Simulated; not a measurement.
Run report: Ir, single-point calculation

- system: Ir (Pm-3m, 1 atom in the cell)
- method: DFT, PBE, plane waves, PAW, Ueff = 1 eV on Ir d, no spin polarisation

The structure was made by a generator, so it may or may not be a known phase.

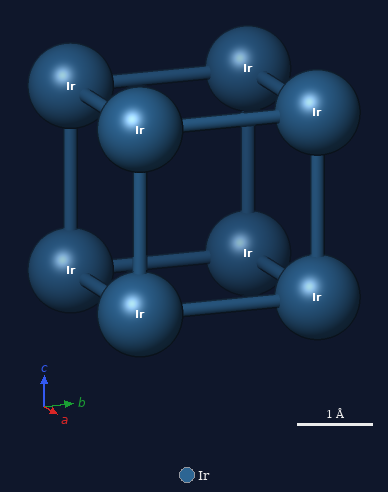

Fig. 1: The structure (ball-and-stick view of the cell of the calculation, seen slightly off an axis). Near neighbours in the crystal (not all of them lie inside the picture): Ir has 6 Ir at 2.57 Å.

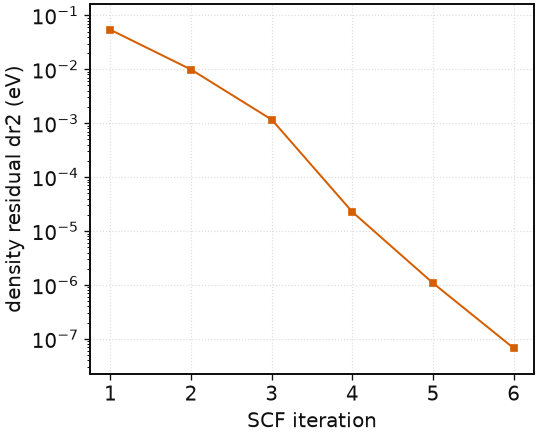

Fig. 2: Convergence of the self-consistent field: density residual dr2 against the SCF iteration. The residual falls at every step.

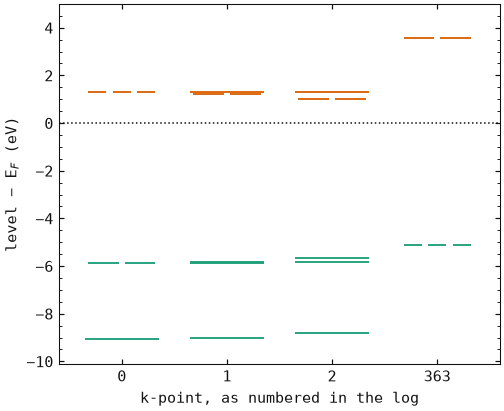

Fig. 3: Kohn–Sham levels near the Fermi level (dotted) at the few k-points that the log prints; levels within 0.02 eV of each other stand side by side. The system is metallic on the full mesh.

The input and output of the run follow.

### The input
```yaml
crystal:
  lattice:
    - [2.5706608989, 0.0, 0.0]
    - [0.0, 2.5706608989, 0.0]
    - [0.0, 0.0, 2.5706608989]
  atoms:
    - { symbol: Ir, position: [0.0, 0.0, 0.0] }
basis:
  ecutwfc: 420
kpoints:
  mp_grid: { grid: [22, 22, 22] }
hamiltonian:
  xc: pbe
  hubbard: { sites: [{ species: Ir, l: d, u_eff: 1.0 }], double_counting: amf }
scf:
  occupations: { method: gaussian, width: 0.1 }
  mixing: { preconditioner: ldos }
output:
  forces: true
  eigenvalues: true
  stress: true
```

Launch command:
```bash
dft run input.yaml --threads 1 --pin off --max-ram 2560MiB --backend cpu --events-out ev --progress --plain --runs-dir out
```

### The program's output
```
Ir: projections on atomic orbitals take those of the free atom [Kr 4d10 4f14] 5s2 5p6 5d7 6s2, of charge +0.00 (hamiltonian.pseudopotentials.projection_atoms); the dataset's partial waves leave at most 8.4e-5 of an orbital's norm unspanned inside its sphere
Engine: dft, aarch64-unknown-linux-gnu
Pseudopotentials: kind: paw
Pseudopotential: Ir, paw, valence charge 17, recommended cutoff 420 eV (normal), Ir.paw
Functional definition: PBE
  parameter kappa = 0.804
  parameter beta = 0.06672455060314922
  exchange = pbe_x(kappa = kappa, mu = beta*pi^2/3)
  correlation = pbe_c(beta = beta)
Crystal: 1 atoms, lattice volume = 16.988 Å³
Basis set: ecut = 420 eV, 341 PW (Γ), exchange–correlation on 36×36×36 points (8 copies of the dense FFT grid, shifted against one another)
Bands: 13, of which v1, the nominal top of the filled ones, is band 9 counted from 1 (8 counted from 0)
Symmetry: 48 space group operations
Space group: Pm-3m (ITA 221), of the structure as read, at distance tolerance 2.6e-5 Å
k-points: 364 of 10648
Non-local potential: Ir, projectors of the file, l = 0: 3, l = 1: 2, l = 2: 2, l = 3: 1
PAW form: soft (Blöchl's): semilocal exchange-correlation on the pseudo side does not see the compensation charge
PAW one-centre angular grid: Ir, 590 points (default); XC on 64 Gauss nodes
Initial density: superposition of atomic densities (chi_scale 0.1, normalization cell)
Initial wavefunctions: pseudopotential atomic-orbital guess
Functional: x = pbe(κ = 0.804, μ = 0.2195149727645171), c = pbe(β = 0.06672455060314922)
iter 1 solved again at ethr=3.16e-4 eV; its pass at ethr=3.10e-3 eV (dr2=5.37e-2 eV) is discarded
SCF iter   1: F=—  HF=-11934.319556 eV  |F-HF|=—  |Δ(HF+E_count)|=         —  Δρ=2.38e-2  dr2=5.38e-2  ethr=3.16e-4  ⟨swp⟩=1.0  Hψ=31194  notcnv=0
SCF iter   2: F=—  HF=-11934.311015 eV  |F-HF|=—  |Δ(HF+E_count)|=   8.54e-3  Δρ=9.85e-3  dr2=9.86e-3  ethr=3.16e-4  ⟨swp⟩=2.9  Hψ=7670  notcnv=0
SCF iter   3: F=—  HF=-11934.309969 eV  |F-HF|=—  |Δ(HF+E_count)|=   1.05e-3  Δρ=3.87e-3  dr2=1.16e-3  ethr=5.80e-5  ⟨swp⟩=2.1  Hψ=6200  notcnv=0
SCF iter   4: F=—  HF=-11934.309906 eV  |F-HF|=—  |Δ(HF+E_count)|=   6.26e-5  Δρ=8.19e-4  dr2=2.25e-5  ethr=6.84e-6  ⟨swp⟩=2.4  Hψ=6304  notcnv=0
SCF iter   5: F=—  HF=-11934.309928 eV  |F-HF|=—  |Δ(HF+E_count)|=   2.18e-5  Δρ=1.43e-4  dr2=1.08e-6  ethr=1.32e-7  ⟨swp⟩=2.0  Hψ=6035  notcnv=0
SCF iter   6: F=-11934.309928 eV  HF=-11934.309928 eV  |F-HF|=9.17e-8  |Δ(HF+E_count)|=   1.80e-7  Δρ=4.54e-5  dr2=6.73e-8  ethr=5.88e-10  ⟨swp⟩=5.1  Hψ=21737  notcnv=0
SCF 1 converged in 6 iterations: F = -11934.309928 eV  dr2 = 6.73e-8
  greatest PAW one-centre occupation: 1.000 electrons in one spin orbital (limit 2), on the Ir atom at site 0 (counted from 0), in its partial waves of l = 0
SCF converged after 6 iterations
Free energy (F): -11934.309928 eV
Harris-Foulkes:  -11934.309928 eV  (|F-HF|=9.17e-8)
Internal energy: -11934.301177 eV  (E = F + TS)
E sigma→0 (E₀):  -11934.305553 eV
Entropy (-TS):   -0.008751 eV (-8.751 meV/atom)
Fermi energy:    20.274628 eV
--- Per-component energies (eV) ---
  E_band       = -162.590392
  E_kinetic    = 621.623927
  E_local      = -1358.820338  (includes V_loc(G=0)·N_el)
  E_nonlocal   = 74.451235
  E_hartree    = 515.529404
  E_xc         = -266.642756
  E_vxc        = -298.289632  (∫ρ·V_xc dr)
  E_hubbard    = -0.002280  (on-site DFT+U / exact-exchange correction)
  E_vhub       = -0.004559  (the Hubbard potential's part of the band-sum identity)
  E_paw        = -9223.870225  (= ΣΔE_a)
  E_vpaw       = -232.607716  (= ΣTr[D̂ρ^β])
  E_aug_tail   = 0.000066  (compensation charges beyond the density's cutoff)
  E_ewald      = -2296.570212
  E_smearing   = -0.008751  (= −TS)
  E_closure    = -0.000000  (closes the sum)
  Σ components = -11934.309928   (vs F -11934.309928, Δ=0.00e0)
DFT+U double counting: amf (around mean field; hamiltonian.hubbard.double_counting)
--- Forces (eV/Å), atoms counted from 1 ---
  atom   1  Ir    -0.00000000     0.00000000    -0.00000000
  max |Σ_I F_I| component: 6.31e-30 eV/Å
--- Stress (GPa, compression-positive) ---
        0.004544      -0.000000       0.000000
        0.000000       0.004544       0.000000
        0.000000       0.000000       0.004544
  P = ⅓ Tr σ = 0.0045 GPa (0.045 kbar)
--- Band table (eV; the first three rows and the last of 364) ---
  k-point 0: bands = ["-71.8727", "-28.4088", "-28.4088", "-28.4088", "11.1991", "14.3837", "14.3837", "21.5622", "21.5622", "21.5622", "35.6003", "35.6003", "35.6003"]
  k-point 1: bands = ["-71.8717", "-28.4241", "-28.4076", "-28.4076", "11.2639", "14.3970", "14.4451", "21.4902", "21.4902", "21.5676", "35.1670", "35.7218", "35.7218"]
  k-point 2: bands = ["-71.8690", "-28.4685", "-28.4039", "-28.4039", "11.4514", "14.4363", "14.6312", "21.2861", "21.2861", "21.5834", "34.1367", "36.0724", "36.0724"]
  k-point 363: bands = ["-71.7361", "-28.9703", "-28.9703", "-28.9703", "15.1469", "15.1469", "15.1469", "23.8462", "23.8462", "29.3860", "30.9525", "30.9525", "30.9525"]
Occupation matrices written to [file]
```

### Summary

| quantity | value |
| --- | --- |
| outcome | converged |
| space group (tolerance 0.01 Å) | Pm-3m (221) |
| electrons treated | 17 |
| free energy | −11934.3099 eV |
| Fermi energy | 20.275 eV |
| gap on the k-point mesh | none (metallic) |
| pressure | 0.00 GPa |
| largest force (length of the vector) | under 0.001 eV/Å |
| hardware | 1 thread of Arm Neoverse V2, 24 GiB of memory available, shared host |
| wall time | 6.5 s |
| peak memory | 0.35 GiB |

### Notes

Settings chosen away from the usual ones: scf.mixing.preconditioner set to ldos; hamiltonian.hubbard set to {"sites": [{"species": "Ir", "l": "d", "u_eff": 1.0}], "double_counting": "amf"}. Spin–orbit coupling is left out, which matters for Ir.
